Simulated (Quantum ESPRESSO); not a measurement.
# The (001) face of hcp Ti (7-atom slab): surface electronic structure, part 2 of 3

How far below the vacuum do the levels of the (001) face of hcp Ti (7-atom slab) lie, and where along the normal do they sit?

Quantum ESPRESSO 7.5; DFT, PBEsol, plane waves, ultrasoft GBRV pseudopotentials, scalar-relativistic.

So far: The structure; Relaxing the atoms.

### Step 3. Self-consistent run

The self-consistent run comes first.

File scf.in:

```
&control
  calculation = 'scf'
  prefix = 'pes'
  outdir = './tmp'
  pseudo_dir = './pp'
  tprnfor = .true.
/
&system
  ibrav = 0
  nat = 7
  ntyp = 1
  ecutwfc = 40.0
  ecutrho = 200.0
  occupations = 'smearing'
  nbnd = 50
  smearing = 'fd'
  degauss = 0.00367
/
&electrons
  conv_thr = 4.2e-08
  mixing_beta = 0.3
  electron_maxstep = 120
  mixing_mode = 'local-TF'
/
ATOMIC_SPECIES
Ti 47.8670 ti_pbesol_v1.4.uspp.F.UPF
CELL_PARAMETERS angstrom
 2.951000090 0.000000000 0.000000000
 1.475500050 2.555639860 0.000000000
 0.000000000 0.000000000 28.049713310
ATOMIC_POSITIONS crystal
Ti 0.000000000 0.000000000 0.741143250
Ti 0.666666670 0.666666670 0.665890490
Ti 0.000000000 0.000000000 0.583481020
Ti 0.666666670 0.666666670 0.500000000
Ti 0.000000000 0.000000000 0.416518980
Ti 0.666666670 0.666666670 0.334109510
Ti 0.000000000 0.000000000 0.258856750
K_POINTS automatic
18 18 1 0 0 0
```

Command:

```
OMP_NUM_THREADS=1 mpirun -n 4 pw.x -nk 4 -in scf.in > scf.out
```

Output:

```text
[banner, memory and clock lines left out]
Program PWSCF v.7.5 starts

          URL

     Message from routine setup:
     using ibrav=0 with symmetry is DISCOURAGED, use correct ibrav instead

     G-vector sticks info

     bravais-lattice index     =            0
     lattice parameter (alat)  =       5.5766  a.u.
     unit-cell volume          =    1427.5585 (a.u.)^3
     number of atoms/cell      =            7
     number of atomic types    =            1
     number of electrons       =        84.00
     number of Kohn-Sham states=           50
     kinetic-energy cutoff     =      40.0000  Ry
     charge density cutoff     =     200.0000  Ry
     scf convergence threshold =      4.2E-08
     mixing beta               =       0.3000
     number of iterations used =            8  local-TF  mixing
     Exchange-correlation= SLA  PW   PSX  PSC
                           (   1   4  10   8   0   0   0)

     celldm(1)=   5.576582  celldm(2)=   0.000000  celldm(3)=   0.000000
     celldm(4)=   0.000000  celldm(5)=   0.000000  celldm(6)=   0.000000

     crystal axes: (cart. coord. in units of alat)
               a(1) = (   1.000000   0.000000   0.000000 )
               a(2) = (   0.500000   0.866025   0.000000 )
               a(3) = (   0.000000   0.000000   9.505155 )

     reciprocal axes: (cart. coord. in units 2 pi/alat)
               b(1) = (  1.000000 -0.577351  0.000000 )
               b(2) = (  0.000000  1.154701  0.000000 )
               b(3) = (  0.000000  0.000000  0.105206 )

     PseudoPot. # 1 for Ti read from file:
     ./pp/ti_pbesol_v1.4.uspp.F.UPF
     Pseudo is Ultrasoft + core correction, Zval = 12.0
     Generated by new atomic code, or converted to UPF format
     Using radial grid of  851 points,  6 beta functions with:
                l(1) =   0
                l(2) =   0
                l(3) =   1
                l(4) =   1
                l(5) =   2
                l(6) =   2
     Q(r) pseudized with  6 coefficients,  rinner =    1.000   1.000   1.000
                                                       1.000   1.000

     atomic species   valence    mass     pseudopotential
     Ti               12.00    47.86700     Ti( 1.00)

     12 Sym. Ops. (no inversion) found

   Cartesian axes

     site n.     atom                  positions (alat units)
         1        Ti     tau(   1) = (   0.0000000   0.0000000   7.0446815  )
         2        Ti     tau(   2) = (   1.0000000   0.5773500   6.3293923  )
         3        Ti     tau(   3) = (   0.0000000   0.0000000   5.5460775  )
         4        Ti     tau(   4) = (   1.0000000   0.5773500   4.7525775  )
         5        Ti     tau(   5) = (   0.0000000   0.0000000   3.9590775  )
         6        Ti     tau(   6) = (   1.0000000   0.5773500   3.1757627  )
         7        Ti     tau(   7) = (   0.0000000   0.0000000   2.4604735  )

     number of k points=    37  Fermi-Dirac smearing, width (Ry)=  0.0037
                       cart. coord. in units 2pi/alat
        k(    1) = (   0.0000000   0.0000000   0.0000000), wk =   0.0061728
        k(    2) = (   0.0000000   0.0641501   0.0000000), wk =   0.0370370
        k(    3) = (   0.0000000   0.1283001   0.0000000), wk =   0.0370370
        k(    4) = (   0.0000000   0.1924502   0.0000000), wk =   0.0370370
        k(    5) = (   0.0000000   0.2566002   0.0000000), wk =   0.0370370
        k(    6) = (   0.0000000   0.3207503   0.0000000), wk =   0.0370370
        k(    7) = (   0.0000000   0.3849004   0.0000000), wk =   0.0370370
        k(    8) = (   0.0000000   0.4490504   0.0000000), wk =   0.0370370
        k(    9) = (   0.0000000   0.5132005   0.0000000), wk =   0.0370370
        k(   10) = (   0.0000000  -0.5773505   0.0000000), wk =   0.0185185
        k(   11) = (   0.0555556   0.0962251   0.0000000), wk =   0.0370370
        k(   12) = (   0.0555556   0.1603751   0.0000000), wk =   0.0740741
        k(   13) = (   0.0555556   0.2245252   0.0000000), wk =   0.0740741
        k(   14) = (   0.0555556   0.2886753   0.0000000), wk =   0.0740741
        k(   15) = (   0.0555556   0.3528253   0.0000000), wk =   0.0740741
        k(   16) = (   0.0555556   0.4169754   0.0000000), wk =   0.0740741
[...]
k(   30) = (   0.1666667  -0.6094256   0.0000000), wk =   0.0740741
        k(   31) = (   0.2222222   0.3849004   0.0000000), wk =   0.0370370
        k(   32) = (   0.2222222  -0.7056507   0.0000000), wk =   0.0740741
        k(   33) = (   0.2222222  -0.6415006   0.0000000), wk =   0.0740741
        k(   34) = (   0.2222222  -0.5773505   0.0000000), wk =   0.0370370
        k(   35) = (   0.2777778  -0.6735756   0.0000000), wk =   0.0370370
        k(   36) = (   0.2777778  -0.6094256   0.0000000), wk =   0.0740741
        k(   37) = (   0.3333333  -0.5773505   0.0000000), wk =   0.0123457

     Dense  grid:    68387 G-vectors     FFT dimensions: (  25,  25, 240)

     Smooth grid:    48921 G-vectors     FFT dimensions: (  24,  24, 216)

     Check: negative core charge=   -0.000005

     Initial potential from superposition of free atoms

     starting charge      76.9997, renormalised to      84.0000

     negative rho (up, down):  1.529E-02 0.000E+00
     Starting wfcs are   70 randomized atomic wfcs

     per-process dynamical memory:    97.1 Mb

     Self-consistent Calculation

     iteration #  1     ecut=    40.00 Ry     beta= 0.30
     Davidson diagonalization with overlap
     ethr =  1.00E-02,  avg # of iterations =  5.5

     negative rho (up, down):  1.669E-02 0.000E+00

     total energy              =    -834.59421232 Ry
     estimated scf accuracy    <       4.50348027 Ry

     iteration #  2     ecut=    40.00 Ry     beta= 0.30
     Davidson diagonalization with overlap
     ethr =  5.36E-03,  avg # of iterations =  1.7

     negative rho (up, down):  2.782E-02 0.000E+00

     total energy              =    -833.10304246 Ry
     estimated scf accuracy    <       2.50434571 Ry

     iteration #  3     ecut=    40.00 Ry     beta= 0.30
     Davidson diagonalization with overlap
     ethr =  2.98E-03,  avg # of iterations =  3.2

     negative rho (up, down):  2.333E-02 0.000E+00

     total energy              =    -833.80085462 Ry
     estimated scf accuracy    <       0.38001011 Ry

     iteration #  4     ecut=    40.00 Ry     beta= 0.30
     Davidson diagonalization with overlap
     ethr =  4.52E-04,  avg # of iterations =  2.9

     negative rho (up, down):  2.341E-02 0.000E+00

     total energy              =    -833.85983395 Ry
     estimated scf accuracy    <       0.03013449 Ry

[...]
ethr =  1.86E-09,  avg # of iterations =  2.2

     negative rho (up, down):  8.349E-03 0.000E+00

     total energy              =    -833.86812633 Ry
     estimated scf accuracy    <       0.00000031 Ry

     iteration # 21     ecut=    40.00 Ry     beta= 0.30
     Davidson diagonalization with overlap
     ethr =  3.68E-10,  avg # of iterations =  4.7

     negative rho (up, down):  8.332E-03 0.000E+00

     total energy              =    -833.86812638 Ry
     estimated scf accuracy    <       0.00000012 Ry

     iteration # 22     ecut=    40.00 Ry     beta= 0.30
     Davidson diagonalization with overlap
     ethr =  1.38E-10,  avg # of iterations =  4.6

     negative rho (up, down):  8.330E-03 0.000E+00

     total energy              =    -833.86812638 Ry
     estimated scf accuracy    <       0.00000027 Ry

     iteration # 23     ecut=    40.00 Ry     beta= 0.30
     Davidson diagonalization with overlap
     ethr =  1.38E-10,  avg # of iterations =  3.2

     negative rho (up, down):  8.327E-03 0.000E+00

     End of self-consistent calculation

          k = 0.0000 0.0000 0.0000 (  6131 PWs)   bands (ev):

   -50.7867 -50.7860 -50.7628 -50.6874 -50.6608 -50.5189 -50.5185 -27.4646
   -27.4288 -27.3366 -27.1423 -26.9549 -26.8551 -26.8551 -26.8549 -26.8549
   -26.8297 -26.8297 -26.7650 -26.7650 -26.7477 -26.7477 -26.7213 -26.6953
   -26.6310 -26.6310 -26.6307 -26.6307  -0.1943   0.2053   0.8487   1.6329
     2.3576   2.8637   3.1080   5.6291   5.6883   6.0455   6.1728   6.3883
     6.3885   6.4288   6.4289   6.4402   6.4403   6.5024   6.5028   6.5623
     6.5889   6.6295

          k = 0.0000 0.0642 0.0000 (  6157 PWs)   bands (ev):

   -50.7840 -50.7834 -50.7602 -50.6852 -50.6591 -50.5175 -50.5170 -27.4584
   -27.4240 -27.3343 -27.1440 -26.9620 -26.8730 -26.8689 -26.8591 -26.8588
   -26.8417 -26.8337 -26.7766 -26.7686 -26.7684 -26.7503 -26.7115 -26.6936
   -26.6425 -26.6423 -26.6333 -26.6330  -0.1089   0.2888   0.9290   1.7099
     2.4330   2.9370   3.1777   5.5857   5.6555   5.9468   6.1120   6.2978
     6.3012   6.3891   6.4028   6.4340   6.4679   6.4944   6.5499   6.5616
     6.5752   6.6812

          k = 0.0000 0.1283 0.0000 (  6147 PWs)   bands (ev):

   -50.7764 -50.7759 -50.7527 -50.6788 -50.6543 -50.5133 -50.5129 -27.4404
   -27.4104 -27.3279 -27.1501 -26.9869 -26.9211 -26.9047 -26.8756 -26.8704
   -26.8701 -26.8450 -26.8126 -26.8074 -26.7781 -26.7578 -26.7033 -26.6925
   -26.6749 -26.6736 -26.6400 -26.6396   0.1423   0.5335   1.1631   1.9326
[...]
6.6485   6.6801

          k = 0.0000 0.1925 0.0000 (  6136 PWs)   bands (ev):

[...]
6.7753   6.8325

          k = 0.0000 0.2566 0.0000 (  6126 PWs)   bands (ev):

[...]
6.7529   6.7934

          k = 0.0000 0.3208 0.0000 (  6098 PWs)   bands (ev):

[...]
6.6999   6.7678

          k = 0.0000 0.3849 0.0000 (  6092 PWs)   bands (ev):

[...]
6.7489   6.8231

          k = 0.0000 0.4491 0.0000 (  6086 PWs)   bands (ev):

[...]
6.9188   6.9363

          k = 0.0000 0.5132 0.0000 (  6084 PWs)   bands (ev):

[...]
6.9814   7.0693

          k = 0.0000-0.5774 0.0000 (  6096 PWs)   bands (ev):

[...]
7.0079   7.1340

          k = 0.0556 0.0962 0.0000 (  6153 PWs)   bands (ev):

[...]
6.6399   6.6607

          k = 0.0556 0.1604 0.0000 (  6135 PWs)   bands (ev):

[...]
6.7629   6.8049

          k = 0.0556 0.2245 0.0000 (  6136 PWs)   bands (ev):

[...]
6.8133   6.8467

          k = 0.0556 0.2887 0.0000 (  6125 PWs)   bands (ev):

[...]
6.7986   6.8204

          k = 0.0556 0.3528 0.0000 (  6091 PWs)   bands (ev):

[...]
6.7095   6.7894

          k = 0.0556 0.4170 0.0000 (  6066 PWs)   bands (ev):

[...]
k = 0.0556 0.4811 0.0000 (  6080 PWs)   bands (ev):

[...]
k = 0.0556-0.6094 0.0000 (  6081 PWs)   bands (ev):

[...]
k = 0.1111 0.1925 0.0000 (  6145 PWs)   bands (ev):

[...]
k = 0.1111 0.2566 0.0000 (  6137 PWs)   bands (ev):

[...]
k = 0.1111 0.3208 0.0000 (  6110 PWs)   bands (ev):

[...]
k = 0.1111 0.3849 0.0000 (  6085 PWs)   bands (ev):

[...]
k = 0.1111 0.4491 0.0000 (  6087 PWs)   bands (ev):

[...]
k = 0.1111-0.6415 0.0000 (  6084 PWs)   bands (ev):

[...]
k = 0.1111-0.5774 0.0000 (  6084 PWs)   bands (ev):

[...]
k = 0.1667 0.2887 0.0000 (  6107 PWs)   bands (ev):

[...]
k = 0.1667 0.3528 0.0000 (  6092 PWs)   bands (ev):

[...]
k = 0.1667 0.4170 0.0000 (  6087 PWs)   bands (ev):

[...]
k = 0.1667-0.6736 0.0000 (  6071 PWs)   bands (ev):

[...]
k = 0.1667-0.6094 0.0000 (  6068 PWs)   bands (ev):

[...]
6.6841   6.6996

          k = 0.2222 0.3849 0.0000 (  6068 PWs)   bands (ev):

[...]
6.6620   6.7242

          k = 0.2222-0.7057 0.0000 (  6072 PWs)   bands (ev):

[...]
6.5250   6.5662

          k = 0.2222-0.6415 0.0000 (  6082 PWs)   bands (ev):

[...]
6.4373   6.4573

          k = 0.2222-0.5774 0.0000 (  6072 PWs)   bands (ev):

[...]
6.4336   6.4397

          k = 0.2778-0.6736 0.0000 (  6082 PWs)   bands (ev):

[...]
6.3611   6.4012

          k = 0.2778-0.6094 0.0000 (  6072 PWs)   bands (ev):

[...]
4.3226   4.3781   4.4909   4.5416   4.5995   4.7470   4.8322   5.0756
     5.1872   5.5878   5.7388   5.8089   5.9449   5.9839   6.0206   6.0702
     6.2489   6.2769

          k = 0.3333-0.5774 0.0000 (  6060 PWs)   bands (ev):

   -50.6868 -50.6868 -50.6586 -50.6026 -50.6026 -50.4669 -50.4669 -27.2953
   -27.2828 -27.2819 -27.2669 -27.2166 -27.2154 -27.2112 -27.2089 -27.1762
   -27.0916 -27.0846 -27.0583 -27.0298 -26.9669 -26.9600 -26.8965 -26.8936
   -26.8093 -26.7962 -26.7564 -26.7494   4.1278   4.1689   4.3631   4.4335
     4.4792   4.4901   4.5061   4.5964   4.5985   4.6120   4.6691   5.0282
     5.0764   5.6638   5.7821   5.8048   5.9496   5.9615   5.9633   6.0011
     6.1605   6.1827

     the Fermi energy is     5.8388 ev

!    total energy              =    -833.86812636 Ry
     estimated scf accuracy    <       0.00000003 Ry
     smearing contrib. (-TS)   =      -0.00580082 Ry
     internal energy E=F+TS    =    -833.86232554 Ry

     The total energy is F=E-TS. E is the sum of the following terms:
     one-electron contribution =   -5776.61120797 Ry
     hartree contribution      =    2892.91430988 Ry
     xc contribution           =    -124.94947878 Ry
     ewald contribution        =    2174.78405133 Ry

     convergence has been achieved in  23 iterations

     negative rho (up, down):  8.327E-03 0.000E+00

     Forces acting on atoms (cartesian axes, Ry/au):

     atom    1 type  1   force =     0.00000000    0.00000000   -0.00040933
     atom    2 type  1   force =     0.00000000   -0.00000000    0.00040620
     atom    3 type  1   force =     0.00000000    0.00000000   -0.01310355
     atom    4 type  1   force =    -0.00000000    0.00000000    0.00000000
     atom    5 type  1   force =     0.00000000    0.00000000    0.01310355
     atom    6 type  1   force =     0.00000000   -0.00000000   -0.00040620
     atom    7 type  1   force =     0.00000000    0.00000000    0.00040933

     Total force =     0.018549     Total SCF correction =     0.000449

     XML data file, charge density, pseudopotentials, collected wavefunctions

                                        0.00s GPU  (    1207 calls)
```

Run time: 2.9 min. Hardware: 4 MPI ranks of Arm Neoverse V1, shared host.

Numbers from this step:

* free energy: -11345.3538 eV
* Fermi energy: 5.839 eV

### Step 4. Planar potential and vacuum level

pp.x writes the bare plus Hartree potential and average.x takes its planar mean, whose flat part in the vacuum is the vacuum level.

File pp.in:

```
&inputpp
  prefix = 'pes'
  outdir = './tmp'
  filplot = 'v.dat'
  plot_num = 11
/
```

File average.in:

```
1
v.dat
1.0
400
3
3.779
```

Command:

```
OMP_NUM_THREADS=1 pp.x -in pp.in > pp.out
OMP_NUM_THREADS=1 average.x < average.in > average.out
```

Output:

```text
[banner, memory and clock lines left out]
Program POST-PROC v.7.5 starts

          URL

     ./tmp/pes.save/

     IMPORTANT: XC functional enforced from input :
     Exchange-correlation= PBESOL
                           (   1   4  10   8   0   0   0)
     Any further DFT definition will be discarded
     Please, verify this is what you really want

     G-vector sticks info

     Check: negative core charge=   -0.000005

     negative rho (up, down):  8.327E-03 0.000E+00

     Calling punch_plot, plot_num =  11
     Writing data to file  v.dat
     Message from routine chdens:
     namelist plot not found or invalid, exiting
```

Elapsed: 1.6 s, on 1 MPI rank.

Numbers from this step:

```yaml
work_function_upper_face: 4.470 eV
work_function_lower_face: 4.470 eV
```

The planar mean, electrostatic potential oscillates, so the rows of the table below give means over windows of 2.31 Å about each position, cut where the curve ends. Its maxima inside the range that stand out by 2 % of the span (Å: eV): 8.3: -1.64, 10.5: -0.486, 12.8: -0.284, 15.2: -0.284, 17.5: -0.486, 19.7: -1.64. Its minima: 7.2: -19.4, 9.4: -19.2, 11.7: -19.3, 14.0: -19.4, 16.3: -19.3, 18.7: -19.2, 20.8: -19.4.

From the Fermi level. Table of planar mean, electrostatic potential by z; means over each step:

```csv
z (Å),"planar mean, electrostatic potential (eV)"
1.16,4.47
3.46,4.44
5.77,0.176
8.08,-10.4
10.39,-8.75
12.70,-8.48
15.01,-8.50
17.32,-8.75
19.63,-10.5
21.94,-2.98
24.25,4.40
26.56,4.47
```

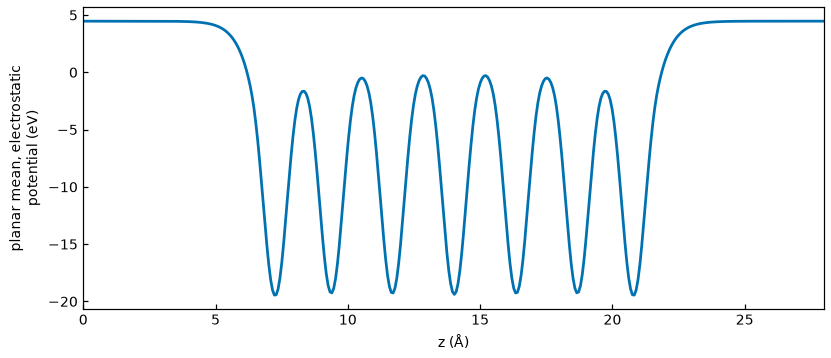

Planar mean, electrostatic potential, plotted against z.

(Part 2 of 3 ends here.)

[Logs are printed without paths, hosts, clocks, repeated set-up lines and the standing remarks that a program may print on its own settings, such as how far it seeks lower states.]

[Hosts, paths, dates, database ids (printed as entryN), source tags and the programs' standing remarks are cut or masked in the printed files.]

[Maps of the electrostatic potential energy from the unnamed code leave out the sawtooth potential of an applied field or a dipole correction, so their vacuum need not be flat; work functions include it.]
